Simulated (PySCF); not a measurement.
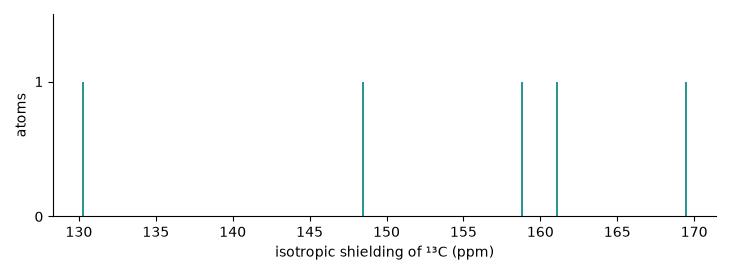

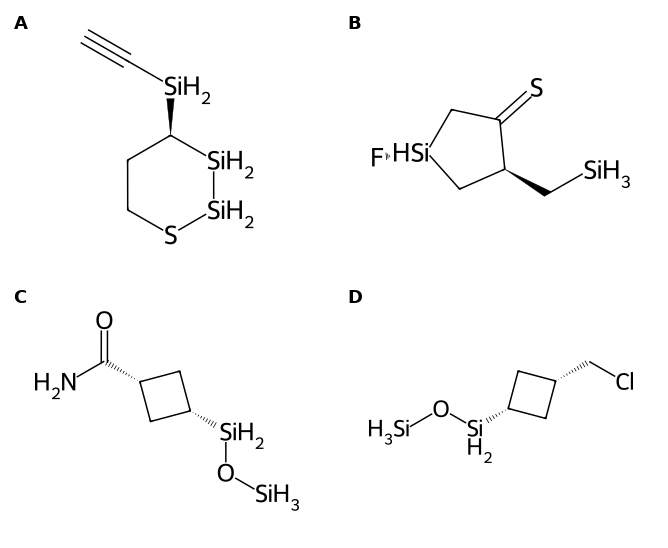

The sticks are computed shieldings of one of the molecules, for one fixed geometry (GFN2-xTB) with near-equal lines merged to their mean. Low shielding means a high chemical shift. Method: GIAO PBE0/pcSseg-1 NMR shielding, non-relativistic, gas phase (PySCF 2.14.0).

Which molecule gives this pattern?

Answer. D, `[SiH3]O[SiH2][C@H]1C[C@@H](CCl)C1`. Its 5 C atoms give lines at 130.3, 148.4, 158.8, 161.1, 169.4 ppm.

The geometry is semi-empirical. Around Si such bond lengths and angles can be off by a tenth of an ångström or more and by several degrees, and values that hang on the shape move with them.

Run times: 4 timed runs behind this (PBE0/pcSseg-1 NMR shielding; inputs of 20 to 23 atoms) took 1.8 to 2.3 min of wall time each, on one thread of Arm Neoverse N1. The hosts were shared, so the times are rough.
